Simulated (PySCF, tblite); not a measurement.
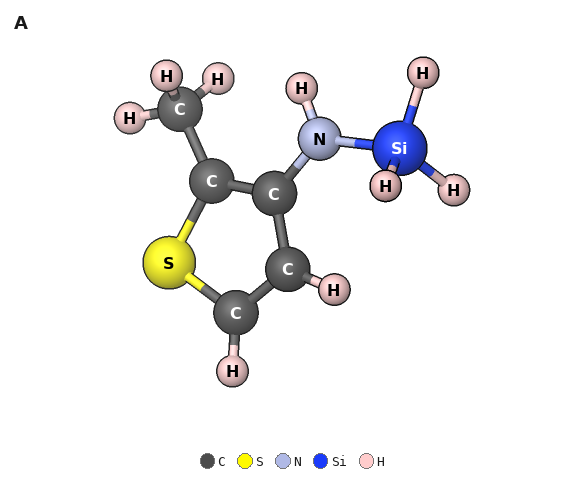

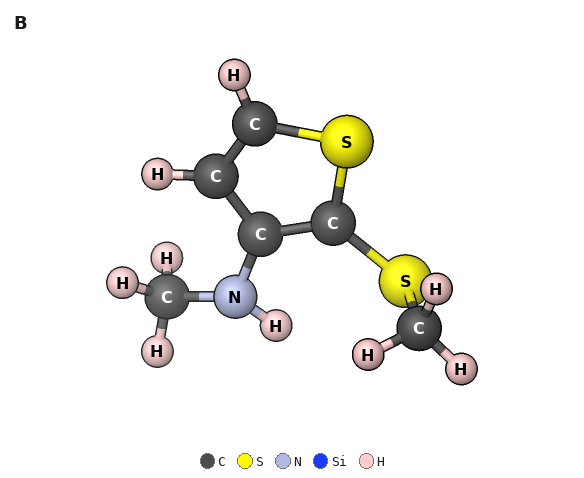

Two related species, optimised with GFN2-xTB; properties computed with PySCF 2.14.0. Both: charge 0, singlet.

### Identify both.

A is C5H9NSSi (Cc1sccc1N[SiH3]), B is C6H9NS2 (CNc1ccsc1SC).

Compare them. With PBE0/pcSseg-1: dipole moment (D), HOMO–LUMO gap (eV), HOMO energy (Kohn–Sham orbital) (eV), shielding of N (ppm), Hirshfeld charge of N (e), IAO charge of N (e). With GFN2-xTB: mean N–C length (Å), mean N–H length (Å).

```csv
quantity,A,B
dipole moment (D),1.32,2.08
HOMO–LUMO gap (eV),5.56,5.14
HOMO energy (Kohn–Sham orbital) (eV),−5.64,−5.65
shielding of N (ppm),216.4,193.7
Hirshfeld charge of N (e),−0.22,−0.13
IAO charge of N (e),−0.62,−0.35
mean N–C length (Å),1.381,1.409
mean N–H length (Å),1.008,1.012
```

Each is one conformer, and GFN2-xTB frequency runs at these geometries show minima.

The geometry is semi-empirical. Around Si such bond lengths and angles can be off by a tenth of an ångström or more and by several degrees, and values that hang on the shape move with them.

Wall times with 17 to 18 atoms in the input: PBE0/pcSseg-1 NMR shielding in PySCF (2 runs), 34 to 51 s each. They ran on one thread of Arm Neoverse V1. The times give a sense of scale. The hosts were shared with other jobs.
